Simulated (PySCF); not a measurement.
Run report: BSiNH$_{6}$O$_{2}$, geometry relaxation

System: BSiNH$_{6}$O$_{2}$.
Method: PBE0-D3(BJ)/def2-SVP geometry optimisation, gas phase (PySCF 2.14.0).

It belongs to a series of runs on one base structure; here: H on Si replaced by NH2.

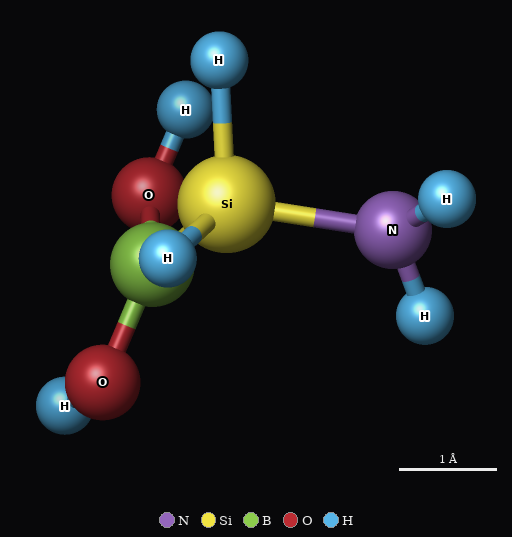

Figure 1. The structure as given in the input (ball-and-stick view, seen at a tilt).

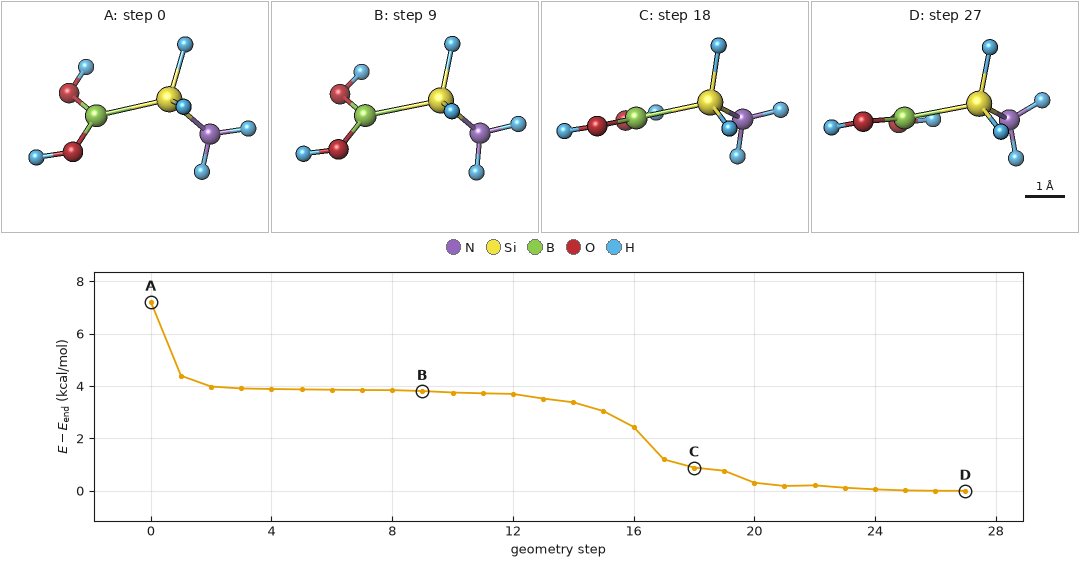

Figure 2. Frames of the relaxation (ball-and-stick view, seen at a tilt) above the curves, on which the letters mark them (steps are counted from 0).

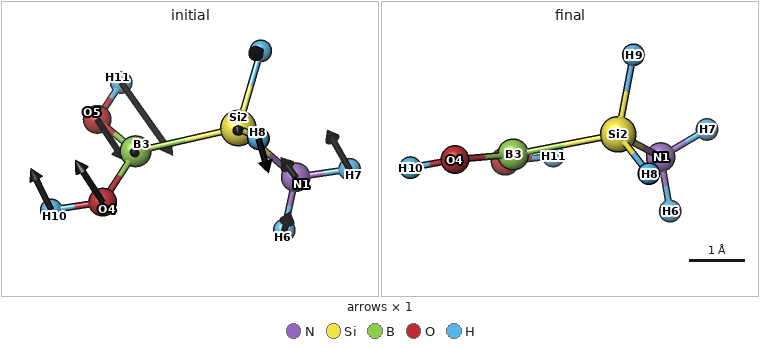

Figure 3. Before (left) and after (right) the relaxation, at one scale (ball-and-stick view, seen at a tilt). The black arrows give the displacements, at true length. After 27 geometry steps the energy has fallen by 7.22 kcal/mol. Largest force component: 1.8 eV/Å at the start, 0.011 eV/Å at the end. H11 moves most after the best rigid fit: 1.65 Å. By element the largest moves are H 1.65 Å, O 0.97 Å, N 0.54 Å, Si 0.24 Å, B 0.18 Å. Distances before and after: Si2–B3 1.988 → 2.029 Å, N1–Si2 1.742 → 1.777 Å, B3–O4 1.323 → 1.355 Å, Si2–H8 1.475 → 1.501 Å. Among the angles that change: Si2–B3–O5 125.1° → 111.9°, Si2–B3–O4 117.0° → 127.0°, B3–O5–H11 117.8° → 107.9°. (Atoms are counted from 1 in the order of the input.)

The input that produced these results follows, with the program's output.

### The input
```
{"job": {"xc": "PBE0", "basis": "def2-SVP", "d3": "d3bj", "grid": 1, "shake": 0.01, "kind": "geom"}, "charge": 0, "multiplicity": 1}
N      1.734790     0.282260    -0.734440
Si     0.741990    -0.180730     0.619510
B     -1.162910    -0.127500     0.054350
O     -1.708320    -1.271850    -0.325800
O     -1.934990     0.983590     0.025510
H      1.526240    -0.122860    -1.631350
H      2.721590     0.377300    -0.610250
H      1.203670    -1.451040     1.210660
H      1.118270     0.852020     1.643480
H     -2.665440    -1.181180    -0.567310
H     -1.536770     1.814160     0.299970
```

The first line tells a small driver script what to run in PySCF; the rest is the geometry in Å.

Run as:
```bash
OMP_NUM_THREADS=1 python <driver script> task.json out
```

### The program's output
```
step   0  E = -522.62407439  max force = 0.034581
step   1  E = -522.62857665  max force = 0.010533
step   2  E = -522.62923530  max force = 0.003910
step   3  E = -522.62935147  max force = 0.001201
step   4  E = -522.62938381  max force = 0.001443
step   5  E = -522.62940837  max force = 0.001352
step   6  E = -522.62942777  max force = 0.000777
step   7  E = -522.62944863  max force = 0.000770
step   8  E = -522.62945302  max force = 0.002764
step   9  E = -522.62950717  max force = 0.002555
step  10  E = -522.62959737  max force = 0.000780
step  11  E = -522.62964708  max force = 0.000612
step  12  E = -522.62968270  max force = 0.000470
step  13  E = -522.62996496  max force = 0.002668
step  14  E = -522.63019326  max force = 0.006328
step  15  E = -522.63072618  max force = 0.008976
step  16  E = -522.63168953  max force = 0.007038
step  17  E = -522.63366648  max force = 0.005696
step  18  E = -522.63416448  max force = 0.003794
step  19  E = -522.63435699  max force = 0.004719
step  20  E = -522.63508623  max force = 0.003707
step  21  E = -522.63528563  max force = 0.001384
step  22  E = -522.63524847  max force = 0.002349
step  23  E = -522.63539261  max force = 0.000628
step  24  E = -522.63549170  max force = 0.000734
step  25  E = -522.63555612  max force = 0.000552
step  26  E = -522.63557748  max force = 0.000493
step  27  E = -522.63558179  max force = 0.000222
optimisation converged
```

### Trajectory as extended XYZ (Å, eV, eV/Å), 20 of the 28 frames kept, from step=0 to step=27
```
11
Properties=species:S:1:pos:R:3:forces:R:3 step=0 energy=-14221.32543
N     1.7348    0.2823   -0.7344   -0.8050   0.1665  -0.1779
Si    0.7420   -0.1807    0.6195    1.2885   0.6450   0.0641
B    -1.1629   -0.1275    0.0544    0.2210   0.9157   0.4510
O    -1.7083   -1.2718   -0.3258   -1.7782  -1.3848  -0.7399
O    -1.9350    0.9836    0.0255   -0.4781   0.5285  -0.0833
H     1.5262   -0.1229   -1.6314    0.0270  -0.1710  -0.3563
H     2.7216    0.3773   -0.6102    0.6897   0.0526   0.1018
H     1.2037   -1.4510    1.2107   -0.1734  -0.5952   0.2921
H     1.1183    0.8520    1.6435   -0.2752   0.0249   0.1961
H    -2.6654   -1.1812   -0.5673    1.1209  -0.0257   0.2344
H    -1.5368    1.8142    0.3000    0.1629  -0.1565   0.0179
11
Properties=species:S:1:pos:R:3:forces:R:3 step=1 energy=-14221.44794
N     1.7116    0.2934   -0.6866    0.2219   0.0908   0.1370
Si    0.7669   -0.1767    0.7037   -0.1087  -0.0206   0.0360
B    -1.1613   -0.1530    0.0479   -0.1254  -0.3253  -0.0207
O    -1.7394   -1.3135   -0.3913    0.5416   0.4555   0.1540
O    -1.8952    0.9933   -0.0681    0.0177  -0.1027  -0.0560
H     1.5150   -0.1526   -1.5750   -0.0023  -0.0661  -0.0153
H     2.7158    0.4195   -0.5768   -0.1330  -0.0162  -0.0399
H     1.1245   -1.4877    1.3525    0.0154   0.0080  -0.0488
H     0.9880    0.8647    1.7669    0.0150  -0.0030  -0.0547
H    -2.5675   -1.0908   -0.8230   -0.4634  -0.0773  -0.1011
H    -1.4228    1.7739    0.2321    0.0212   0.0569   0.0094
11
Properties=species:S:1:pos:R:3:forces:R:3 step=3 energy=-14221.46903
N     1.7533    0.3066   -0.6673   -0.0120   0.0212  -0.0183
Si    0.7556   -0.1739    0.6826    0.0113   0.0281  -0.0138
B    -1.1677   -0.1388    0.0118    0.0150  -0.0192  -0.0134
O    -1.7284   -1.2965   -0.4221   -0.0617   0.0281   0.0111
O    -1.9091    1.0033   -0.0884   -0.0039  -0.0063   0.0092
H     1.5903   -0.1563   -1.5555    0.0134  -0.0172   0.0081
H     2.7506    0.4256   -0.5239    0.0213   0.0007   0.0165
H     1.1009   -1.4957    1.3130   -0.0170  -0.0114  -0.0007
H     0.9642    0.8571    1.7550   -0.0013   0.0024   0.0120
H    -2.6286   -1.1473   -0.7449    0.0366  -0.0095  -0.0029
H    -1.4455    1.7867    0.2220   -0.0017  -0.0170  -0.0078
11
Properties=species:S:1:pos:R:3:forces:R:3 step=4 energy=-14221.46991
N     1.7679    0.3117   -0.6613   -0.0253   0.0110  -0.0139
Si    0.7526   -0.1701    0.6759    0.0203   0.0051  -0.0117
B    -1.1702   -0.1406    0.0005    0.0058   0.0333   0.0090
O    -1.7374   -1.2961   -0.4256   -0.0140  -0.0742   0.0009
O    -1.9134    1.0003   -0.0941   -0.0083   0.0239   0.0060
H     1.6214   -0.1613   -1.5473    0.0136  -0.0097   0.0052
H     2.7630    0.4303   -0.5017    0.0109   0.0011   0.0189
H     1.0900   -1.4940    1.3069   -0.0105  -0.0052   0.0016
H     0.9509    0.8590    1.7527   -0.0056  -0.0027   0.0020
H    -2.6403   -1.1511   -0.7401    0.0119   0.0159  -0.0101
H    -1.4489    1.7827    0.2164    0.0012   0.0015  -0.0080
11
Properties=species:S:1:pos:R:3:forces:R:3 step=6 energy=-14221.47111
N     1.7939    0.3247   -0.6339   -0.0078  -0.0074  -0.0043
Si    0.7395   -0.1668    0.6699   -0.0134  -0.0165   0.0286
B    -1.1779   -0.1421   -0.0237    0.0130   0.0400   0.0168
O    -1.7457   -1.3041   -0.4326    0.0160  -0.0282  -0.0087
O    -1.9217    0.9985   -0.1265    0.0037  -0.0159  -0.0239
H     1.6967   -0.1711   -1.5146    0.0075   0.0020   0.0011
H     2.7805    0.4473   -0.4264   -0.0092   0.0068   0.0034
H     1.0566   -1.4963    1.3014    0.0058   0.0055  -0.0035
H     0.9109    0.8562    1.7571    0.0032  -0.0016  -0.0013
H    -2.6442   -1.1596   -0.7583   -0.0205   0.0077  -0.0054
H    -1.4531    1.7838    0.1698    0.0016   0.0077  -0.0028
11
Properties=species:S:1:pos:R:3:forces:R:3 step=7 energy=-14221.47167
N     1.8105    0.3379   -0.5951    0.0113  -0.0193   0.0098
Si    0.7234   -0.1682    0.6768   -0.0330  -0.0206   0.0396
B    -1.1819   -0.1464   -0.0492   -0.0030  -0.0019  -0.0002
O    -1.7502   -1.3139   -0.4459    0.0259   0.0393  -0.0005
O    -1.9204    0.9950   -0.1801    0.0219  -0.0244  -0.0349
H     1.7633   -0.1753   -1.4703   -0.0027   0.0095   0.0002
H     2.7855    0.4738   -0.3434   -0.0143   0.0132  -0.0120
H     1.0273   -1.5019    1.3061    0.0136   0.0098  -0.0038
H     0.8684    0.8499    1.7722    0.0050  -0.0021   0.0016
H    -2.6411   -1.1647   -0.7904   -0.0211  -0.0093  -0.0004
H    -1.4492    1.7843    0.1014   -0.0036   0.0059   0.0007
11
Properties=species:S:1:pos:R:3:forces:R:3 step=9 energy=-14221.47327
N     1.8281    0.3707   -0.4869    0.0370  -0.0235   0.0423
Si    0.6806   -0.1793    0.7140   -0.0311  -0.0060   0.0153
B    -1.1825   -0.1631   -0.1107   -0.0375  -0.0909  -0.0369
O    -1.7557   -1.3394   -0.4809    0.0250   0.1314   0.0183
O    -1.8897    0.9822   -0.3390    0.0340  -0.0096  -0.0202
H     1.8874   -0.1626   -1.3495   -0.0220   0.0176  -0.0029
H     2.7698    0.5584   -0.1531   -0.0127   0.0147  -0.0344
H     0.9696   -1.5199    1.3339    0.0188   0.0085  -0.0021
H     0.7612    0.8265    1.8264   -0.0005  -0.0052   0.0083
H    -2.6212   -1.1815   -0.8830   -0.0036  -0.0343   0.0084
H    -1.4120    1.7786   -0.0889   -0.0074  -0.0026   0.0038
11
Properties=species:S:1:pos:R:3:forces:R:3 step=10 energy=-14221.47572
N     1.8042    0.3813   -0.4664    0.0061   0.0106   0.0217
Si    0.6750   -0.1902    0.7409    0.0149   0.0195  -0.0276
B    -1.1749   -0.1754   -0.1118   -0.0134  -0.0401  -0.0141
O    -1.7525   -1.3482   -0.4768   -0.0174   0.0052   0.0207
O    -1.8582    0.9751   -0.3800    0.0006   0.0240  -0.0028
H     1.8454   -0.1244   -1.3458   -0.0100   0.0042  -0.0047
H     2.7485    0.5974   -0.1621    0.0098  -0.0020  -0.0015
H     0.9881   -1.5282    1.3527    0.0007  -0.0065  -0.0025
H     0.7484    0.8100    1.8588   -0.0091  -0.0049   0.0069
H    -2.6117   -1.1969   -0.8947    0.0156  -0.0037   0.0032
H    -1.3768    1.7701   -0.1325    0.0021  -0.0064   0.0007
11
Properties=species:S:1:pos:R:3:forces:R:3 step=11 energy=-14221.47707
N     1.8048    0.4020   -0.4282    0.0023   0.0123   0.0132
Si    0.6616   -0.1963    0.7529    0.0196   0.0172  -0.0259
B    -1.1736   -0.1867   -0.1316   -0.0045  -0.0213  -0.0090
O    -1.7601   -1.3603   -0.4772   -0.0209  -0.0172   0.0258
O    -1.8372    0.9659   -0.4377   -0.0070   0.0315  -0.0089
H     1.8731   -0.0966   -1.3100   -0.0079   0.0055  -0.0041
H     2.7382    0.6375   -0.1052    0.0082  -0.0082   0.0020
H     0.9781   -1.5376    1.3555    0.0034  -0.0078  -0.0054
H     0.7082    0.7931    1.8817   -0.0116  -0.0076   0.0077
H    -2.6107   -1.2104   -0.9124    0.0120   0.0013   0.0031
H    -1.3467    1.7599   -0.2056    0.0064  -0.0056   0.0015
11
Properties=species:S:1:pos:R:3:forces:R:3 step=13 energy=-14221.48572
N     1.8175    0.4661   -0.4243    0.0007   0.0224  -0.0166
Si    0.6782   -0.2190    0.7103   -0.0925  -0.0961   0.0941
B    -1.1872   -0.1999   -0.1214    0.0149   0.0591   0.0155
O    -1.8448   -1.3681   -0.3355    0.0830   0.1160   0.0032
O    -1.8123    0.9665   -0.4691    0.0583  -0.1372  -0.0444
H     1.8706    0.0454   -1.3468    0.0090  -0.0047  -0.0038
H     2.7582    0.6498   -0.0862   -0.0355   0.0019  -0.0223
H     1.0076   -1.5913    1.2365    0.0295   0.0212  -0.0371
H     0.7018    0.6965    1.9012    0.0134  -0.0132   0.0012
H    -2.7009   -1.2117   -0.7542   -0.0768  -0.0019   0.0106
H    -1.2531    1.7363   -0.3283   -0.0040   0.0324  -0.0005
11
Properties=species:S:1:pos:R:3:forces:R:3 step=14 energy=-14221.49194
N     1.8188    0.5372   -0.4103   -0.0095   0.0417  -0.0548
Si    0.6934   -0.2542    0.6652   -0.1869  -0.1907   0.2087
B    -1.1984   -0.2075   -0.1085    0.0860   0.1877   0.0433
O    -1.9282   -1.3510   -0.1557    0.1179   0.1572  -0.0636
O    -1.7705    0.9659   -0.5285    0.0937  -0.3254  -0.0661
H     1.8461    0.2205   -1.3745    0.0263  -0.0149   0.0009
H     2.7699    0.6594   -0.0709   -0.0635   0.0362  -0.0387
H     1.0409   -1.6611    1.0816    0.0505   0.0565  -0.0565
H     0.7015    0.5580    1.9295    0.0406  -0.0182   0.0047
H    -2.7966   -1.1899   -0.5438   -0.1494   0.0058   0.0117
H    -1.1412    1.6931   -0.5020   -0.0058   0.0641   0.0103
11
Properties=species:S:1:pos:R:3:forces:R:3 step=16 energy=-14221.53265
N     1.7568    0.6495   -0.3647   -0.0429   0.0522  -0.0896
Si    0.7066   -0.3202    0.6402   -0.1506  -0.2044   0.2314
B    -1.1898   -0.2345   -0.0922    0.1099   0.2432   0.0231
O    -2.0223   -1.2881    0.0973    0.0637   0.1530  -0.1132
O    -1.6574    0.9063   -0.6936    0.0501  -0.3619   0.0174
H     1.7335    0.4728   -1.3645    0.0526  -0.0472   0.0014
H     2.7239    0.7466   -0.0655   -0.0581   0.0797  -0.0354
H     1.1353   -1.7464    0.8715    0.0398   0.0586  -0.0495
H     0.7040    0.3280    1.9957    0.0685  -0.0277  -0.0057
H    -2.9012   -1.1010   -0.2542   -0.1326  -0.0022  -0.0054
H    -0.9538    1.5576   -0.7876   -0.0003   0.0566   0.0254
11
Properties=species:S:1:pos:R:3:forces:R:3 step=17 energy=-14221.58645
N     1.5864    0.7059   -0.3373    0.0165   0.1014  -0.0560
Si    0.7094   -0.3795    0.7281    0.0338   0.0753   0.0605
B    -1.1429   -0.2798   -0.0648   -0.2929  -0.1747  -0.1233
O    -2.0875   -1.2299    0.1336   -0.1129  -0.1215   0.1021
O    -1.4636    0.7863   -0.8487    0.0469   0.1857   0.0043
H     1.5435    0.4871   -1.3289    0.0421  -0.0628  -0.0055
H     2.5381    0.9720   -0.1051    0.0124   0.0436   0.0349
H     1.2851   -1.7585    0.8754   -0.0211  -0.0313  -0.0231
H     0.7380    0.2305    2.0976    0.0633   0.0014  -0.0014
H    -2.9291   -0.9899   -0.2799    0.1020  -0.0065  -0.0067
H    -0.7419    1.4265   -0.8878    0.1099  -0.0106   0.0142
11
Properties=species:S:1:pos:R:3:forces:R:3 step=18 energy=-14221.60000
N     1.5661    0.7130   -0.3388   -0.0411   0.0647  -0.0719
Si    0.7042   -0.3826    0.7348    0.0344   0.0656   0.0242
B    -1.1507   -0.2915   -0.0651   -0.1951  -0.1259  -0.0617
O    -2.1110   -1.2266    0.1325   -0.0618  -0.0628   0.0653
O    -1.4364    0.7818   -0.8525    0.0229   0.1436   0.0033
H     1.5436    0.4695   -1.3257    0.0501  -0.0545   0.0010
H     2.5076    1.0086   -0.1013    0.0154   0.0394   0.0483
H     1.2971   -1.7544    0.8765   -0.0150  -0.0363  -0.0172
H     0.7464    0.2333    2.1008    0.0415  -0.0011   0.0007
H    -2.9416   -0.9765   -0.2956    0.0643  -0.0123  -0.0082
H    -0.6899    1.3958   -0.8833    0.0844  -0.0204   0.0160
11
Properties=species:S:1:pos:R:3:forces:R:3 step=20 energy=-14221.62508
N     1.4994    0.7246   -0.3579   -0.0491  -0.0744  -0.1010
Si    0.6781   -0.3944    0.7436   -0.0304  -0.0146   0.0404
B    -1.1901   -0.3134   -0.0635    0.1906   0.0653   0.0531
O    -2.1790   -1.2270    0.0882    0.0262   0.1037  -0.0257
O    -1.3683    0.8116   -0.8097   -0.0607  -0.1729  -0.0425
H     1.6326    0.3688   -1.3027    0.0530   0.0172   0.0036
H     2.3720    1.1479   -0.0527   -0.0384   0.0128   0.0273
H     1.3137   -1.7483    0.8904    0.0096   0.0226  -0.0321
H     0.7699    0.2683    2.0840   -0.0322  -0.0286   0.0237
H    -2.9731   -0.9564   -0.3902   -0.0589  -0.0041  -0.0040
H    -0.5195    1.2888   -0.8474   -0.0097   0.0731   0.0573
11
Properties=species:S:1:pos:R:3:forces:R:3 step=21 energy=-14221.63050
N     1.4758    0.7359   -0.3517    0.0198  -0.0215  -0.0662
Si    0.6841   -0.4070    0.7477   -0.0193   0.0397   0.0361
B    -1.1749   -0.3211   -0.0615    0.0084   0.0037  -0.0440
O    -2.1881   -1.2012    0.1218   -0.0145   0.0046   0.0198
O    -1.3362    0.7687   -0.8590   -0.0712  -0.0163   0.0053
H     1.6080    0.3947   -1.3020    0.0488  -0.0131   0.0111
H     2.3408    1.1767   -0.0512   -0.0078   0.0162   0.0297
H     1.3449   -1.7496    0.8676   -0.0005  -0.0072  -0.0280
H     0.7622    0.2296    2.1017    0.0062  -0.0112   0.0028
H    -2.9808   -0.9263   -0.3579    0.0079  -0.0008   0.0014
H    -0.5002    1.2702   -0.8732    0.0223   0.0059   0.0320
11
Properties=species:S:1:pos:R:3:forces:R:3 step=23 energy=-14221.63342
N     1.5013    0.7300   -0.3587   -0.0323  -0.0206  -0.0171
Si    0.6814   -0.4039    0.7297    0.0090  -0.0037   0.0048
B    -1.1829   -0.3183   -0.0697    0.0164   0.0049   0.0222
O    -2.1854   -1.2107    0.1144    0.0051   0.0037  -0.0032
O    -1.3679    0.7876   -0.8392    0.0167   0.0068   0.0078
H     1.6701    0.3812   -1.3001    0.0187   0.0008   0.0081
H     2.3558    1.1693   -0.0268   -0.0174   0.0175   0.0130
H     1.3314   -1.7519    0.8514   -0.0049  -0.0060  -0.0152
H     0.7535    0.2309    2.0850    0.0051  -0.0060   0.0027
H    -2.9873   -0.9367   -0.3498   -0.0057   0.0039  -0.0019
H    -0.5343    1.2931   -0.8538   -0.0107  -0.0014  -0.0213
11
Properties=species:S:1:pos:R:3:forces:R:3 step=24 energy=-14221.63611
N     1.4828    0.7384   -0.3590    0.0015  -0.0293  -0.0244
Si    0.6806   -0.4163    0.7244   -0.0111   0.0041   0.0148
B    -1.1869   -0.3232   -0.0685    0.0366   0.0274   0.0146
O    -2.2052   -1.1938    0.1335    0.0114   0.0137  -0.0079
O    -1.3479    0.7773   -0.8506   -0.0201  -0.0377   0.0010
H     1.6941    0.3828   -1.2894    0.0173   0.0039   0.0063
H     2.3116    1.2112   -0.0079   -0.0158   0.0132   0.0066
H     1.3467   -1.7581    0.8226   -0.0044  -0.0031  -0.0159
H     0.7609    0.2062    2.0847    0.0031  -0.0091   0.0056
H    -3.0027   -0.9124   -0.3335   -0.0120   0.0047  -0.0024
H    -0.4985    1.2585   -0.8739   -0.0066   0.0122   0.0017
11
Properties=species:S:1:pos:R:3:forces:R:3 step=26 energy=-14221.63845
N     1.4779    0.7434   -0.3608    0.0090  -0.0122   0.0073
Si    0.6807   -0.4338    0.7061    0.0017   0.0254  -0.0043
B    -1.1926   -0.3209   -0.0667    0.0065  -0.0051   0.0085
O    -2.2246   -1.1669    0.1688   -0.0011   0.0030  -0.0046
O    -1.3445    0.7657   -0.8676    0.0041   0.0040  -0.0059
H     1.7636    0.3859   -1.2702   -0.0014   0.0020   0.0008
H     2.2593    1.2630    0.0305   -0.0041   0.0016  -0.0028
H     1.3521   -1.7753    0.7564   -0.0085  -0.0062  -0.0051
H     0.7755    0.1533    2.0811    0.0057  -0.0048   0.0011
H    -3.0244   -0.8781   -0.2899   -0.0026   0.0014  -0.0019
H    -0.4873    1.2344   -0.9055   -0.0093  -0.0092   0.0070
11
Properties=species:S:1:pos:R:3:forces:R:3 step=27 energy=-14221.63856
N     1.4805    0.7421   -0.3606    0.0010  -0.0059   0.0092
Si    0.6803   -0.4350    0.7039    0.0063   0.0114  -0.0015
B    -1.1939   -0.3183   -0.0651   -0.0064  -0.0089   0.0025
O    -2.2277   -1.1613    0.1731   -0.0034  -0.0014   0.0006
O    -1.3450    0.7658   -0.8693    0.0045   0.0102  -0.0051
H     1.7725    0.3854   -1.2682   -0.0030   0.0003  -0.0002
H     2.2570    1.2658    0.0347   -0.0010   0.0002  -0.0020
H     1.3459   -1.7798    0.7456   -0.0051  -0.0048  -0.0020
H     0.7806    0.1447    2.0816    0.0048  -0.0021  -0.0011
H    -3.0273   -0.8715   -0.2854    0.0022   0.0006  -0.0007
H    -0.4872    1.2328   -0.9081    0.0002   0.0005   0.0002
```

### Summary

| quantity | value |
| --- | --- |
| outcome | converged |
| total energy | −522.635582 hartree |
| dipole moment | 1.85 D |
| point group | C1 |
| hardware | 1 CPU thread, shared host |
| wall time | 1.7 min |
| peak memory | 0.42 GiB |

Hardware used: one thread of Arm Neoverse V1. The machine was shared with other jobs.
